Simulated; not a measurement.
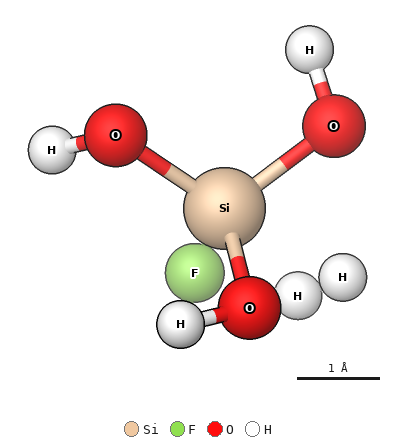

**Figure 1.** The structure as given in the input (ball-and-stick view, seen at a tilt).

## SiH5O3F: geometry relaxation

The run: geometry relaxation of SiH5O3F. Method and program: RHF/6-31G*.

The input holds or restrains some coordinates. It belongs to a series of runs on one base structure; here: pulled along the bonds that form and break, towards end A.

Output:
```
The last accepted step is kept in [file] (removed where the run ends without a failure and the disk answers)
Engine: dft, aarch64-unknown-linux-gnu
Functional definition: HF
  exchange = exact_x
  correlation = 0
890 factors; integrals over basis functions are off by at most 4.9e-4 eV
mean field evaluation 1: about -16752.7939 eV, gradient 5.4e1 eV
mean field evaluation 2: about -16752.8679 eV, gradient 5.4e1 eV
mean field evaluation 4: about -16758.1421 eV, gradient 3.0e0 eV
mean field evaluation 8: about -16758.1824 eV, gradient 3.2e-1 eV
mean field -16758.18288202 eV, -615.8518618098 hartree, gradient 2.1e-5 eV, S^2 0.000000; 0 other end points of the search recorded, 0 dependent functions left out
the calculation of the forces begins
reference -16758.18288202 eV, -615.8518618098 hartree; 26, 26 occupied and 63, 63 virtual orbitals, 890 factors
relax step   1: F+E_penalty+E_count = -16758.18288202 eV  Δ(F+E_penalty+E_count) = +0.000e0 eV  max|allowed force component| = 4.748e0 eV/Å  E_restraint = 24.70919699 eV  max|allowed force component, restraints' pulls added| = 2.418e1 eV/Å  Δτ_max = 0.0000 Å  (35 SCF iters, accepted)
  distance Si 0 - H 8 = 1.7600 Å
  distance H 9 - F 1 = 1.3482 Å
  distance Si 0 - F 1 = 1.9400 Å
  distance H 9 - H 8 = 1.0052 Å
these checks for a lower state are left out or cut short: starts, cluster_reference, orbital_swaps, neighbouring_geometries, increment
890 factors; integrals over basis functions are off by at most 5.1e-4 eV
mean field evaluation 16: about -16760.1740 eV, gradient 5.3e-1 eV
mean field -16760.17509069 eV, -615.9250741281 hartree, gradient 1.3e-5 eV, S^2 0.000000; 0 other end points of the search recorded, 0 dependent functions left out
the calculation of the forces begins
reference -16760.17509069 eV, -615.9250741281 hartree; 26, 26 occupied and 63, 63 virtual orbitals, 890 factors
relax step   2: F+E_penalty+E_count = -16760.17509069 eV  Δ(F+E_penalty+E_count) = -1.992e0 eV  max|allowed force component| = 4.436e0 eV/Å  E_restraint = 11.69735601 eV  max|allowed force component, restraints' pulls added| = 1.685e1 eV/Å  Δτ_max = 0.1949 Å  (31 SCF iters, accepted)
  distance Si 0 - H 8 = 2.0155 Å
  distance H 9 - F 1 = 1.6063 Å
  distance Si 0 - F 1 = 1.8675 Å
  distance H 9 - H 8 = 0.8135 Å
these checks for a lower state are left out or cut short: starts, cluster_reference, orbital_swaps, neighbouring_geometries, increment
890 factors; integrals over basis functions are off by at most 8.4e-4 eV
mean field -16761.35218658 eV, -615.9683316042 hartree, gradient 1.7e-5 eV, S^2 0.000000; 0 other end points of the search recorded, 0 dependent functions left out
the calculation of the forces begins
reference -16761.35218658 eV, -615.9683316042 hartree; 26, 26 occupied and 63, 63 virtual orbitals, 890 factors
relax step   3: F+E_penalty+E_count = -16761.35218658 eV  Δ(F+E_penalty+E_count) = -1.177e0 eV  max|allowed force component| = 5.411e0 eV/Å  E_restraint = 3.18193161 eV  max|allowed force component, restraints' pulls added| = 1.023e1 eV/Å  Δτ_max = 0.1946 Å  (30 SCF iters, accepted)
  distance Si 0 - H 8 = 2.2796 Å
  distance H 9 - F 1 = 1.9071 Å
  distance Si 0 - F 1 = 1.7370 Å
  distance H 9 - H 8 = 0.6815 Å
these checks for a lower state are left out or cut short: starts, cluster_reference, orbital_swaps, neighbouring_geometries, increment
890 factors; integrals over basis functions are off by at most 9.1e-4 eV
mean field evaluation 32: about -16762.1635 eV, gradient 1.4e-3 eV
mean field -16762.16350550 eV, -615.9981470246 hartree, gradient 1.3e-5 eV, S^2 0.000000; 0 other end points of the search recorded, 0 dependent functions left out
the calculation of the forces begins
reference -16762.16350550 eV, -615.9981470246 hartree; 26, 26 occupied and 63, 63 virtual orbitals, 890 factors
relax step   4: F+E_penalty+E_count = -16762.16350550 eV  Δ(F+E_penalty+E_count) = -8.113e-1 eV  max|allowed force component| = 4.698e0 eV/Å  E_restraint = 0.39455764 eV  max|allowed force component, restraints' pulls added| = 4.443e0 eV/Å  Δτ_max = 0.1902 Å  (31 SCF iters, accepted)
  distance Si 0 - H 8 = 2.5090 Å
  distance H 9 - F 1 = 2.0746 Å
  distance Si 0 - F 1 = 1.6177 Å
  distance H 9 - H 8 = 0.6861 Å
these checks for a lower state are left out or cut short: starts, cluster_reference, orbital_swaps, neighbouring_geometries, increment
890 factors; integrals over basis functions are off by at most 9.7e-4 eV
mean field -16762.70741662 eV, -616.0181353897 hartree, gradient 1.1e-5 eV, S^2 0.000000; 0 other end points of the search recorded, 0 dependent functions left out
the calculation of the forces begins
reference -16762.70741662 eV, -616.0181353897 hartree; 26, 26 occupied and 63, 63 virtual orbitals, 890 factors
relax step   5: F+E_penalty+E_count = -16762.70741662 eV  Δ(F+E_penalty+E_count) = -5.439e-1 eV  max|allowed force component| = 1.791e0 eV/Å  E_restraint = 0.04363322 eV  max|allowed force component, restraints' pulls added| = 1.998e0 eV/Å  Δτ_max = 0.1944 Å  (31 SCF iters, accepted)
  distance Si 0 - H 8 = 2.6681 Å
  distance H 9 - F 1 = 2.1561 Å
  distance Si 0 - F 1 = 1.5790 Å
  distance H 9 - H 8 = 0.6976 Å
these checks for a lower state are left out or cut short: starts, cluster_reference, orbital_swaps, neighbouring_geometries, increment
890 factors; integrals over basis functions are off by at most 9.8e-4 eV
mean field -16762.78462033 eV, -616.0209725737 hartree, gradient 2.2e-5 eV, S^2 0.000000; 0 other end points of the search recorded, 0 dependent functions left out
the calculation of the forces begins
reference -16762.78462033 eV, -616.0209725737 hartree; 26, 26 occupied and 63, 63 virtual orbitals, 890 factors
relax step   6: F+E_penalty+E_count = -16762.78462033 eV  Δ(F+E_penalty+E_count) = -7.720e-2 eV  max|allowed force component| = 9.964e-1 eV/Å  E_restraint = 0.02913630 eV  max|allowed force component, restraints' pulls added| = 7.848e-1 eV/Å  Δτ_max = 0.2000 Å  (30 SCF iters, accepted)
  distance Si 0 - H 8 = 2.6678 Å
  distance H 9 - F 1 = 2.1369 Å
  distance Si 0 - F 1 = 1.5943 Å
  distance H 9 - H 8 = 0.6997 Å
these checks for a lower state are left out or cut short: starts, cluster_reference, orbital_swaps, neighbouring_geometries, increment
890 factors; integrals over basis functions are off by at most 1.0e-3 eV
mean field -16762.78133598 eV, -616.0208518759 hartree, gradient 1.1e-5 eV, S^2 0.000000; 0 other end points of the search recorded, 0 dependent functions left out
the calculation of the forces begins
reference -16762.78133598 eV, -616.0208518759 hartree; 26, 26 occupied and 63, 63 virtual orbitals, 890 factors
relax step   7: F+E_penalty+E_count = -16762.78133598 eV  Δ(F+E_penalty+E_count) = +3.284e-3 eV  max|allowed force component| = 1.137e0 eV/Å  E_restraint = 0.02752906 eV  max|allowed force component, restraints' pulls added| = 7.640e-1 eV/Å  Δτ_max = 0.1297 Å  (30 SCF iters, rejected (line search))
  distance Si 0 - H 8 = 2.6749 Å
  distance H 9 - F 1 = 2.1325 Å
  distance Si 0 - F 1 = 1.5834 Å
  distance H 9 - H 8 = 0.6976 Å
these checks for a lower state are left out or cut short: starts, cluster_reference, orbital_swaps, neighbouring_geometries, increment
890 factors; integrals over basis functions are off by at most 1.0e-3 eV
mean field -16762.82216375 eV, -616.0223522690 hartree, gradient 2.5e-5 eV, S^2 0.000000; 0 other end points of the search recorded, 0 dependent functions left out
the calculation of the forces begins
reference -16762.82216375 eV, -616.0223522690 hartree; 26, 26 occupied and 63, 63 virtual orbitals, 890 factors
relax step   8: F+E_penalty+E_count = -16762.82216375 eV  Δ(F+E_penalty+E_count) = -3.754e-2 eV  max|allowed force component| = 1.027e0 eV/Å  E_restraint = 0.02855078 eV  max|allowed force component, restraints' pulls added| = 7.295e-2 eV/Å  Δτ_max = 0.0649 Å  (30 SCF iters, accepted)
  distance Si 0 - H 8 = 2.6726 Å
  distance H 9 - F 1 = 2.1331 Å
  distance Si 0 - F 1 = 1.5868 Å
  distance H 9 - H 8 = 0.6995 Å
890 factors; integrals over basis functions are off by at most 1.0e-3 eV
mean field evaluation 64: about -16762.8222 eV, gradient 2.5e-5 eV
```

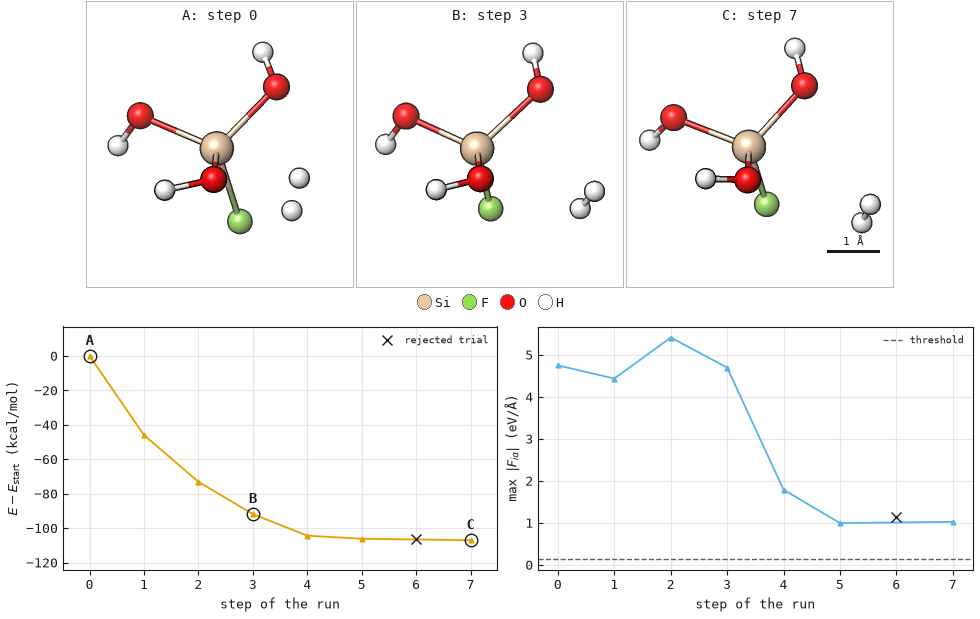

**Figure 2.** Frames of the restrained relaxation (ball-and-stick view, seen at a tilt) above the curves, on which the letters mark them (the first geometry is step 0 here and step 1 in the log).

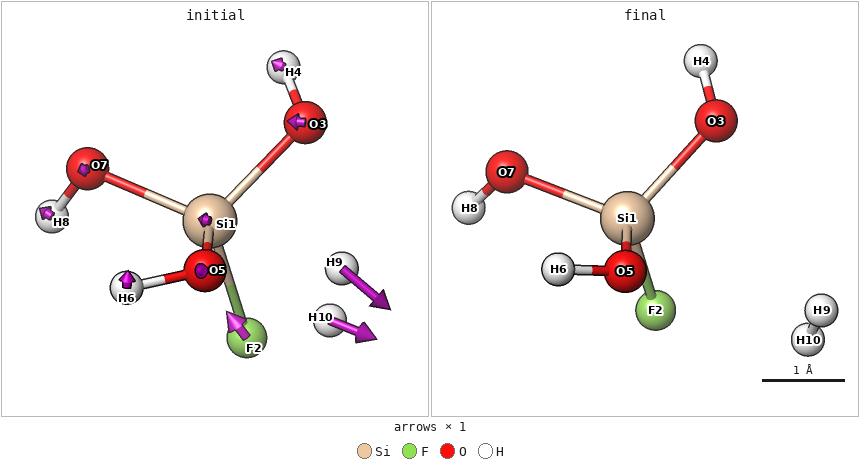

**Figure 3.** Before (left) and after (right) the restrained relaxation, at one scale (ball-and-stick view, seen at a tilt). The pink arrows give the displacements, at true length. The atom that moves furthest after the best rigid fit is H9 (0.80 Å). Largest moves by element: H 0.80 Å, F 0.43 Å, O 0.24 Å, Si 0.18 Å. Among the contacts that change: Si1–F2 1.940 → 1.587 Å, H9–H10 1.005 → 0.700 Å, Si1–O3 1.680 → 1.616 Å, O3–H4 1.010 → 0.947 Å. New bonds form: H9–H10 (1.01 → 0.70 Å). Among the angles that change: Si1–O7–H8 109.5° → 118.0°, Si1–O3–H4 109.5° → 117.5°, Si1–O5–H6 109.5° → 117.2°. The energy falls by 107.0 kcal/mol in 7 geometry steps. Largest force component: 4.7 eV/Å at the start, 1 eV/Å at the end. The line search rejected the trial step at point 6 (counted from 0) and went back. (Atoms are counted from 1 in the order of the input.)

```
mean field -16762.82216375 eV, -616.0223522690 hartree, gradient 2.5e-5 eV, S^2 0.000000; 1 other end points of the search recorded, 0 dependent functions left out
the calculation of the forces begins
reference -16762.82216375 eV, -616.0223522690 hartree; 26, 26 occupied and 63, 63 virtual orbitals, 890 factors
Total energy: -16762.82216375 eV, -616.0223522690 hartree
Atom 0 at    -0.089319    -0.152593    -0.003905 Å, force    -0.130024    -0.230403    -0.101594 eV/Å
Atom 1 at    -0.054167    -0.209059     1.581550 Å, force    -0.217285    -0.364904    -0.072621 eV/Å
Atom 2 at     1.410712    -0.183864    -0.605130 Å, force     0.017095    -0.038387    -0.026154 eV/Å
Atom 3 at     1.775951    -1.029304    -0.823917 Å, force     0.009162     0.004284     0.012051 eV/Å
Atom 4 at    -0.848793     1.192018    -0.479576 Å, force    -0.046465     0.028888     0.033772 eV/Å
Atom 5 at    -1.646298     1.085865    -0.977695 Å, force     0.000456    -0.005819    -0.019400 eV/Å
Atom 6 at    -0.906117    -1.479767    -0.486009 Å, force    -0.003692    -0.045564     0.028373 eV/Å
Atom 7 at    -1.312154    -2.017326     0.179514 Å, force    -0.012880     0.007267    -0.012389 eV/Å
Atom 8 at     1.173256     1.962799     1.032431 Å, force     0.434407     0.864334    -0.868617 eV/Å
Atom 9 at     1.026530     1.629432     1.629638 Å, force    -0.050774    -0.219696     1.026580 eV/Å
Dipole moment:    -0.315566    -0.552968    -0.127139 e Å
```

Trajectory as extended XYZ (Å, eV, eV/Å), 8 frames, from step=1 to step=8:
```
10
Properties=species:S:1:pos:R:3:forces:R:3 step=1 energy=-16758.18288
Si    0.0000    0.0000    0.0000    1.4366   2.3746   0.8532
F     0.0000    0.0000    1.9400   -1.5311  -2.4334  -2.8859
O     1.5842    0.0000   -0.5594   -0.6805  -4.7485  -0.1936
H     1.9006   -0.9521   -0.6761   -0.5997   2.6138  -0.1366
O    -0.7913    1.3709   -0.5594   -3.2214  -2.8973  -0.0907
H    -1.7491    1.1401   -0.7818    2.5783   0.8777   0.2648
O    -0.7913   -1.3709   -0.5594   -0.4665   0.1753   3.9420
H    -1.2459   -1.8365    0.2129    1.0881   0.9374  -2.3157
H     0.9230    1.3920    0.5550   -0.0870   0.5105   4.6203
H     0.6994    1.0547    1.4751    1.4832   2.5899  -4.0578
10
Properties=species:S:1:pos:R:3:forces:R:3 step=2 energy=-16760.17509
Si   -0.0459   -0.0691    0.0181    2.1023   3.1204   1.6883
F    -0.0671   -0.1023    1.8851   -1.1904  -1.8424  -4.4363
O     1.5592   -0.0306   -0.5523   -1.8071  -2.8380   0.5059
H     1.8989   -0.9429   -0.6791   -0.4064   1.5607  -0.0456
O    -0.8042    1.3372   -0.5517   -1.3514  -2.7967   0.5405
H    -1.7393    1.1443   -0.7827    1.5771   0.5207   0.1908
O    -0.8045   -1.3890   -0.5460   -0.6641  -0.4985   2.3311
H    -1.2443   -1.8372    0.2036    0.4039   0.1600  -1.3237
H     1.0044    1.5195    0.6779   -0.2414  -0.0614   2.9162
H     0.7725    1.1682    1.3741    1.5775   2.6752  -2.3672
10
Properties=species:S:1:pos:R:3:forces:R:3 step=3 energy=-16761.35219
Si   -0.1012   -0.1549    0.0416    3.5707   5.4113   1.4078
F    -0.1450   -0.2206    1.7769   -0.5472  -0.8282  -4.0110
O     1.5198   -0.0550   -0.5360   -2.4861  -1.7069   0.9456
H     1.8940   -0.9289   -0.6780   -0.1343   0.6450  -0.0488
O    -0.8058    1.2946   -0.5355   -0.2414  -2.7641   0.9727
H    -1.7247    1.1486   -0.7800    0.6604   0.2973   0.0461
O    -0.8230   -1.4150   -0.5345   -1.2225  -1.8690   0.2738
H    -1.2483   -1.8470    0.1951   -0.4014  -0.7583  -0.2535
H     1.0889    1.6487    0.7678    0.8914   1.5010  -1.1242
H     0.8747    1.3277    1.3295   -0.0896   0.0719   1.7915
10
Properties=species:S:1:pos:R:3:forces:R:3 step=4 energy=-16762.16351
Si   -0.1217   -0.1899    0.0390    3.1172   4.6978  -0.5779
F    -0.1906   -0.2903    1.6521   -0.2641  -0.4004  -1.2542
O     1.4771   -0.0812   -0.5187   -2.0411  -1.0739   0.7934
H     1.8850   -0.9273   -0.6766   -0.0402   0.2389  -0.0377
O    -0.8074    1.2497   -0.5152    0.0296  -2.0857   0.8039
H    -1.7177    1.1449   -0.7777    0.2584   0.1676  -0.0085
O    -0.8479   -1.4529   -0.5331   -1.1150  -1.7591  -0.2101
H    -1.2682   -1.8803    0.1965   -0.4700  -0.8125  -0.0899
H     1.1856    1.7996    0.8314    0.7873   1.2781  -1.0123
H     0.9353    1.4258    1.3494   -0.2622  -0.2509   1.5933
10
Properties=species:S:1:pos:R:3:forces:R:3 step=5 energy=-16762.70742
Si   -0.1123   -0.1851   -0.0198    1.2091   1.7909  -1.1451
F    -0.1655   -0.2671    1.5562   -0.2190  -0.3639   0.3181
O     1.4377   -0.1311   -0.5582   -0.8578  -0.3613   0.3039
H     1.8564   -0.9693   -0.6917    0.0878  -0.0207  -0.0482
O    -0.8163    1.2027   -0.5406    0.0490  -0.8591   0.3060
H    -1.7273    1.1181   -0.7848   -0.0235   0.1147  -0.0658
O    -0.8810   -1.4973   -0.5408   -0.4708  -0.5898   0.3309
H    -1.2928   -1.9292    0.1993   -0.1529  -0.3757  -0.3132
H     1.2369    1.9071    0.9399    0.5710   0.8827  -0.7944
H     0.9939    1.5495    1.4874   -0.1928  -0.2178   1.1079
10
Properties=species:S:1:pos:R:3:forces:R:3 step=6 energy=-16762.78462
Si   -0.0850   -0.1307   -0.0054   -0.5953  -0.9612   0.4088
F    -0.1065   -0.2266    1.5858    0.0132  -0.0515  -0.2033
O     1.4316   -0.1903   -0.5627    0.0698  -0.1684  -0.1598
H     1.7892   -1.0254   -0.8480   -0.2178   0.2733   0.1468
O    -0.8434    1.2140   -0.4821   -0.4093  -0.0279  -0.3763
H    -1.6600    1.1225   -0.9731    0.5416  -0.0162   0.3343
O    -0.9248   -1.4635   -0.4574    0.0370  -0.0166  -0.2643
H    -1.2751   -2.0701    0.1859    0.1905   0.3616  -0.0813
H     1.1915    1.9743    1.0224    0.4634   0.8906  -0.8013
H     1.0121    1.5940    1.5817   -0.0931  -0.2838   0.9964
10
Properties=species:S:1:pos:R:3:forces:R:3 step=7 energy=-16762.78134 accepted=F
Si   -0.1026   -0.1702    0.0055    0.4528   0.4131  -0.6429
F    -0.0439   -0.1572    1.5878   -0.4358  -0.6562  -0.0631
O     1.3955   -0.1971   -0.6091    0.0622  -0.1582   0.1254
H     1.7583   -1.0411   -0.8355    0.0324   0.0068   0.0034
O    -0.8100    1.1782   -0.5374   -0.2103   0.0112   0.1761
H    -1.6644    1.0897   -0.9318   -0.0541   0.0230  -0.0410
O    -0.9120   -1.4826   -0.5020   -0.1342  -0.1562   0.2589
H    -1.2948   -2.0444    0.1532   -0.1288  -0.1722   0.0559
H     1.1733    1.9400    1.0418    0.4738   0.8197  -1.0095
H     1.0302    1.6830    1.6743   -0.0580  -0.1310   1.1367
10
Properties=species:S:1:pos:R:3:forces:R:3 step=8 energy=-16762.82216
Si   -0.0893   -0.1526   -0.0039   -0.1300  -0.2304  -0.1016
F    -0.0542   -0.2091    1.5816   -0.2173  -0.3649  -0.0726
O     1.4107   -0.1839   -0.6051    0.0171  -0.0384  -0.0262
H     1.7760   -1.0293   -0.8239    0.0092   0.0043   0.0121
O    -0.8488    1.1920   -0.4796   -0.0465   0.0289   0.0338
H    -1.6463    1.0859   -0.9777    0.0005  -0.0058  -0.0194
O    -0.9061   -1.4798   -0.4860   -0.0037  -0.0456   0.0284
H    -1.3122   -2.0173    0.1795   -0.0129   0.0073  -0.0124
H     1.1733    1.9628    1.0324    0.4344   0.8643  -0.8686
H     1.0265    1.6294    1.6296   -0.0508  -0.2197   1.0266
```

The run was set up as follows.

Input file:
```yaml
crystal:
  periodic: [false, false, false]
  atoms:
    - { symbol: Si, position_ang: [0.0, 0.0, 0.0] }
    - { symbol: F, position_ang: [0.0, 0.0, 1.94] }
    - { symbol: O, position_ang: [1.5842, 0.0, -0.5594] }
    - { symbol: H, position_ang: [1.9006, -0.9521, -0.6761] }
    - { symbol: O, position_ang: [-0.7913, 1.3709, -0.5594] }
    - { symbol: H, position_ang: [-1.7491, 1.1401, -0.7818] }
    - { symbol: O, position_ang: [-0.7913, -1.3709, -0.5594] }
    - { symbol: H, position_ang: [-1.2459, -1.8365, 0.2129] }
    - { symbol: H, position_ang: [0.923, 1.392, 0.555] }
    - { symbol: H, position_ang: [0.6994, 1.0547, 1.4751] }
basis:
  gaussian: { orbitals: "6-31G*" }
hamiltonian:
  xc: hf
relax:
  f_tol: 0.15
  max_steps: 25
  restrain:
    - { distance: [0, 8], at: 2.66, k: 30.0 }
    - { distance: [9, 1], at: 2.12, k: 30.0 }
    - { distance: [0, 1], at: 1.59, k: 30.0 }
    - { distance: [9, 8], at: 0.66, k: 30.0 }
```

Command:
```bash
dft run input.yaml --threads 1 --pin off --max-ram 2048MiB --backend cpu --events-out ev --progress --plain --runs-dir out
```

Summary:

```json
{"quantity": "outcome", "value": "converged under the restraints of the input"}
{"quantity": "total energy", "value": "−16762.8222 eV"}
{"quantity": "mean-field energy", "value": "−16762.8222 eV"}
{"quantity": "largest force (length of the vector) at the end, held atoms and coordinates included", "value": "1.300 eV/Å"}
{"quantity": "hardware", "value": "1 thread of Arm Neoverse N1, 24 GiB of memory available, shared host"}
{"quantity": "wall time", "value": "28 s"}
{"quantity": "peak memory", "value": "0.16 GiB"}
```
